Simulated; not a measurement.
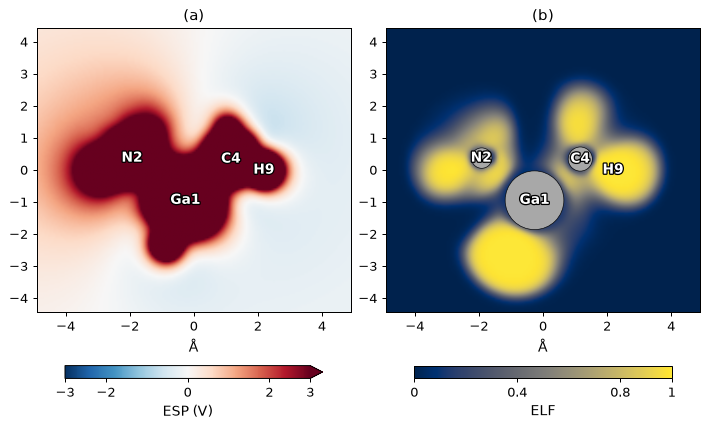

The picture shows: CH$_{6}$GaNO. (a) electrostatic potential; (b) ELF on the plane of atoms Ga1, C4 and H9. Grey discs cover the atomic cores in the ELF map.

The product side of a reaction path; geometry: PBE0-D4/def2-TZVP.

Method: RKS PBE0-D4/def2-TZVPP.

```xyz
10

Ga   -0.1100    0.8080    0.6647
N     1.4400   -0.4326   -0.0573
O    -1.2844   -0.6898    0.4810
C    -1.5192    0.2762   -0.5290
H     1.8555   -0.1864   -0.9472
H     0.3997    1.4040    1.9973
H     0.8341   -1.2454   -0.1763
H     2.1784   -0.6618    0.5974
H    -2.4903    0.7763   -0.4768
H    -1.3037   -0.0485   -1.5536
```

### Read the bonding off the picture.

- The plane passes through Ga, N, C and H nuclei.
- C–Ga (1.92 Å): the ELF peaks at about 0.80 in the valence shell of C, 0.7 Å from its nucleus, and is about 0.35 at the midpoint.
- Ga–N (2.11 Å): the ELF peaks at about 0.95 in the valence shell of N, 0.7 Å from its nucleus, and is about 0.35 at the midpoint.
- C–H (1.09 Å): the ELF climbs to about 1 towards the hydrogen, as it does in any bond to H: a covalent bond by its length.
- Outside the dense part of the molecule the potential is most negative (−0.6 V) near C4.

Time and hardware: the PBE0-D4/def2-TZVPP run behind this (10 atoms in its input) took 2.7 s (wall time) on 4 threads of Arm Neoverse V1. Launch command: `dft run in.yaml --threads 4 --pin off --events-out ev --progress --plain --max-ram 9574MiB`. The host was shared, and the program was a development build.
